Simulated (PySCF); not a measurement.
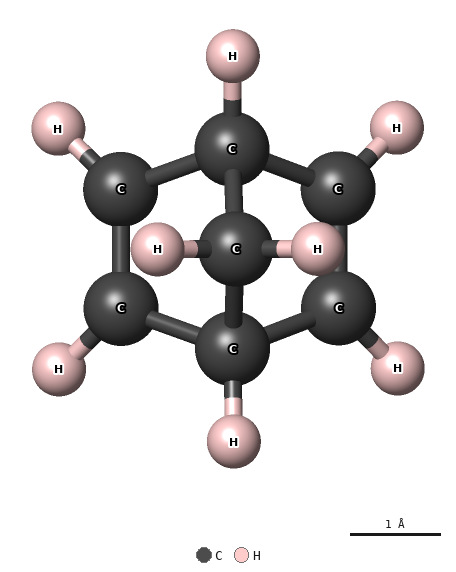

Starting structure of C$_{7}$H$_{8}$. The picture is a ball-and-stick view, seen face on.

The start comes from GFN2-xTB.

Theory: PySCF, PBE0-D3(BJ)/def2-SVP geometry optimisation, gas phase.

```xyz
15

C     1.3037    0.5514   -0.4965
C     1.2127   -0.7682   -0.4346
C    -0.0976   -1.0953    0.2669
C    -1.1931   -0.6123   -0.6726
C    -1.1021    0.7074   -0.7339
C     0.0557    1.1195    0.1637
C    -0.1221    0.0683    1.2744
H     2.0659    1.1581   -0.9470
H     1.8824   -1.5124   -0.8216
H    -0.2009   -2.1069    0.6484
H    -1.8630   -1.2703   -1.1925
H    -1.6784    1.3999   -1.3176
H     0.0951    2.1668    0.4487
H    -1.0680    0.1578    1.8085
H     0.7052    0.0443    1.9836
```

Question: What does the optimiser find from here?

Answer: The largest moves after the best rigid fit, 0.046 Å, are those of H8, H11 and H12. Largest moves by element: H 0.046 Å, C 0.028 Å. Some distances before and after: C1–H8 1.073 → 1.091 Å, C1–C6 1.522 → 1.535 Å, C1–C2 1.324 → 1.336 Å, C3–H10 1.086 → 1.098 Å. The energy falls by 0.071 eV in 3 geometry steps. Largest force component: 0.5 eV/Å at the start, 0.0034 eV/Å at the end. The run took about 25 core-seconds on a shared host.

Final geometry:

```xyz
15

C     1.3287    0.5565   -0.4856
C     1.2365   -0.7753   -0.4237
C    -0.0974   -1.1004    0.2623
C    -1.2193   -0.6168   -0.6666
C    -1.1270    0.7151   -0.7287
C     0.0566    1.1240    0.1585
C    -0.1224    0.0685    1.2770
H     2.1117    1.1553   -0.9524
H     1.9270   -1.5163   -0.8282
H    -0.2019   -2.1208    0.6529
H    -1.9066   -1.2690   -1.2066
H    -1.7217    1.4027   -1.3312
H     0.0958    2.1809    0.4523
H    -1.0810    0.1598    1.8099
H     0.7168    0.0438    1.9885
```
